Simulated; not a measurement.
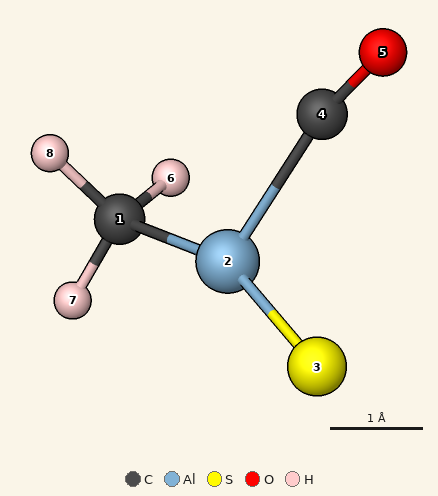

*The input geometry (ball-and-stick view, seen at a tilt; atoms are numbered from 1 in the order of the input). Sticks mark near contacts.*

**Run report: C2H3AlOS, single-point calculation**

System: C2H3AlOS, multiplicity 2.
Method: UKS BLYP/def2-SVPD.

The geometry comes from this level: PBE0-D4/def2-TZVP.

**Input**
```yaml
crystal:
  periodic: [false, false, false]
  atoms:
    - {symbol: C, position_ang: [-1.310774, -0.376143, 0.463379]}
    - {symbol: Al, position_ang: [0.613997, -0.341385, 0.291941]}
    - {symbol: S, position_ang: [2.569033, -0.810897, 0.633331]}
    - {symbol: C, position_ang: [1.341283, 0.994785, -1.124349]}
    - {symbol: O, position_ang: [1.980744, 1.622233, -1.810209]}
    - {symbol: H, position_ang: [-1.783397, -0.661090, -0.480677]}
    - {symbol: H, position_ang: [-1.621173, -1.092371, 1.227432]}
    - {symbol: H, position_ang: [-1.697512, 0.607667, 0.743253]}
basis:
  gaussian: {orbitals: def2-SVPD}
magnetization: {spin_polarized: true, initial_magnetization: 1}
hamiltonian: {xc: {name: BLYP}}
output: {forces: true}
```

Run on 2 threads of AMD EPYC, 23 GiB of memory available, shared host.

Command:
```bash
dft run in.yaml --threads 2 --pin off --events-out ev --progress --plain --max-ram 4352MiB
```

**The program's output**
```
Error: a molecule whose nuclei and cores have a total charge of 52 cannot have a net charge of 0 together with 1 unpaired electrons
```

**What the run reported**

| quantity | value |
| --- | --- |
| outcome | refused by the program |

**Diagnosis**

The input was spoiled on purpose: the charge and multiplicity don't fit the number of electrons. The program refused the input: “a molecule whose nuclei and cores have a total charge of 52 cannot have a net charge of 0 together with 1 unpaired electrons”

The run behind this (8 atoms in its input) lasted 0.05 s of wall time on 2 threads of AMD EPYC 9B45. The machine was shared, so the time is rough. The program was a development build.
